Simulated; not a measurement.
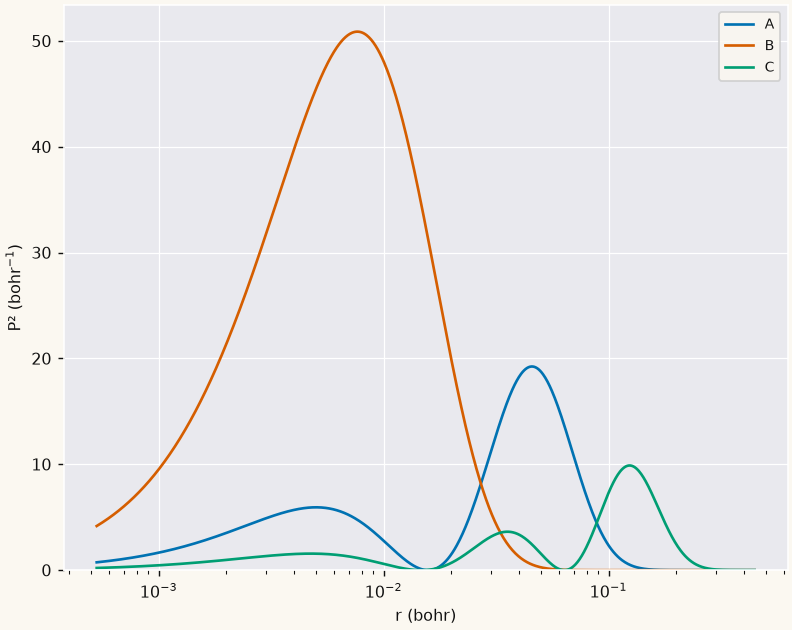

System: the Am⁸⁴⁺ ion, configuration [Ne] 3s1. The calculation used the in-house radial solver at this level: Dirac Kohn-Sham, BLYP, spin-unpolarised, spherical densities, point nucleus.

The plot shows the radial probability densities P² (large components) of 1s, 3s and 2s.

### Which curve belongs to which orbital?

A is 2s; B is 1s; C is 3s. 1s: outer maximum at 0.00763 bohr, ⟨r⟩ = 0.0130 bohr, 0 nodes, eigenvalue −134.2 keV; 2s: outer maximum at 0.0458 bohr, ⟨r⟩ = 0.0530 bohr, 1 node, eigenvalue −32.05 keV; 3s: outer maximum at 0.124 bohr, ⟨r⟩ = 0.130 bohr, 2 nodes, eigenvalue −13.16 keV.

Run time: the run behind this took 0.04 s (wall time) on one thread (processor not recorded).
